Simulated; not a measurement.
C₂F₄ (SMILES FC(F)=C(F)F)

Input

```
crystal:
  periodic: [false, false, false]
  atoms:
    - {symbol: F, position_ang: [1.169200, -1.134500, -0.708000]}
    - {symbol: C, position_ang: [0.202500, -0.640200, 0.025700]}
    - {symbol: F, position_ang: [-0.337500, -1.520600, 0.832300]}
    - {symbol: C, position_ang: [-0.188400, 0.618800, -0.041100]}
    - {symbol: F, position_ang: [0.351500, 1.499300, -0.847600]}
    - {symbol: F, position_ang: [-1.155200, 1.113100, 0.692600]}
basis:
  gaussian: {orbitals: def2-SVP}
hamiltonian: {xc: hf}
accuracy: high
output: {forces: true, orbitals: {seedname: orbitals}}
```

Command:

```sh
dft run job.yaml --threads 1 --pin off --max-ram 2610MiB --events-out events.jsonl --progress --plain --runs-dir runs
```

Geometry: PBE0-D4/def2-TZVP.

All numbers below come from isolated molecule in a Gaussian basis; Hartree-Fock.

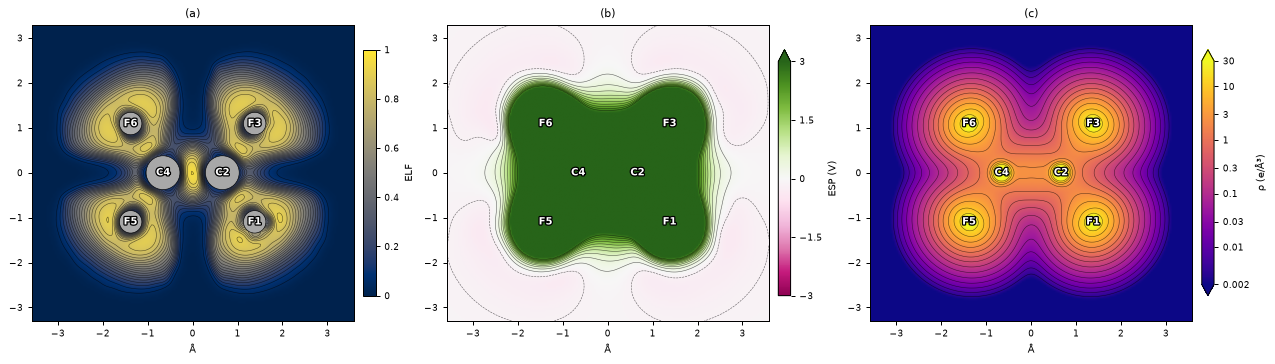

Figure 1. (a) ELF; (b) electrostatic potential; (c) total electron density on the molecular plane. Grey discs cover the atomic cores in the ELF map.

Question: Interpret the plot.

Answer: Atoms in the plane: F and C. C–F (1.31 Å): ρ is about 2.5 e/Å³ halfway; the ELF peaks at about 0.85 between the atoms; a polar covalent bond. C–C (1.32 Å): the density is about 2.5 e/Å³ at the midpoint; the ELF peaks at about 0.95 between the atoms: a multiple bond. The ELF also peaks beside F5, F1, F3 and F6, away from the bonds: lone-pair regions. In this plane, outside the dense part of the molecule, the potential is most negative (−0.4 V) near F1, F3, F5 and F6.

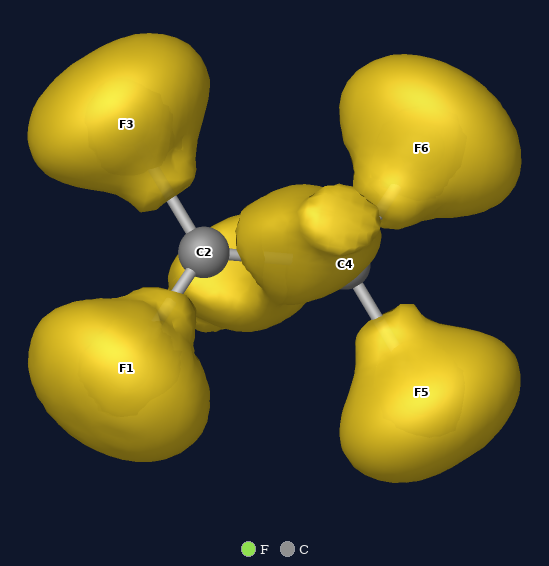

Figure 2. Isosurface of the ELF at 0.75 (yellow), seen at an oblique angle. Core shells and regions of very low density are left out.

Question: Describe the localisation domains.

Answer: The surface consists of one region between bonded C–C atoms (shared pairs) and four regions on F in which the atom's valence shell and bonds are merged.

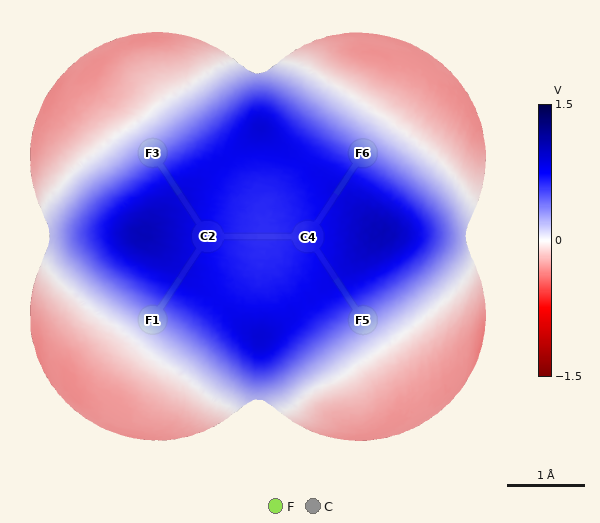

Figure 3. The molecular electrostatic potential painted on the density surface at 0.001 e/bohr³, seen across its widest extent; red is negative and blue positive.

Question: Which sites attract a positive test charge, and which a negative one?

Answer: A positive charge is drawn to the negative regions and a negative charge to the positive ones. The most negative region (about −0.3 V) lies over F1, F3, F5 and F6, the most positive (about +1.0 V) over the π face of C2 and C4.

The run behind this (6 atoms in its input) took 4.5 s of wall time on one thread of AMD EPYC 7R43 (Zen 3). The host was shared, so the time is rough. The program was a development build.
